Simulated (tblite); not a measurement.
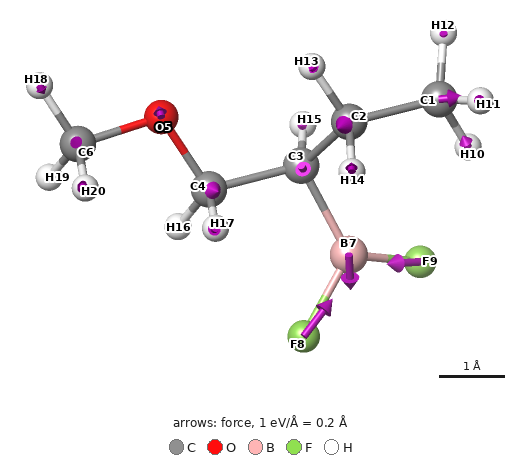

Starting geometry of C₅H₁₁BF₂O with the computed forces as purple arrows. A ball-and-stick model, seen at a tilt.

These are results of GFN2-xTB geometry optimisation, gas phase in tblite, not measurements. 

Question: Is this structure relaxed? If not, where do the atoms go?

Answer: It isn't relaxed: the largest force vector, on F8, is 3.76 eV/Å. The final displacements have little in common with the starting forces (cosine between the two patterns 0.25). The atom that moves furthest after the best rigid fit is H11 (0.56 Å). By element the largest moves are H 0.56 Å, F 0.46 Å, B 0.23 Å, C 0.21 Å, O 0.08 Å. Near-neighbour distances that change, for instance: B7–F8 1.471 → 1.319 Å, B7–F9 1.435 → 1.317 Å, C2–H14 1.132 → 1.092 Å, C2–C3 1.509 → 1.548 Å. Bond angles that change, for instance: O5–C4–H17 104.3° → 110.2°, C4–C3–B7 106.1° → 111.8°, C3–C4–H17 104.7° → 110.0°. Among other motions, groups turn about C1–C2 by about 25°. The energy falls by 111.9 kJ/mol in 58 geometry steps. The run took 0.82 s on 1 thread of Intel(R) Xeon(R) Processor @ 2.70GHz, with other jobs on the host.
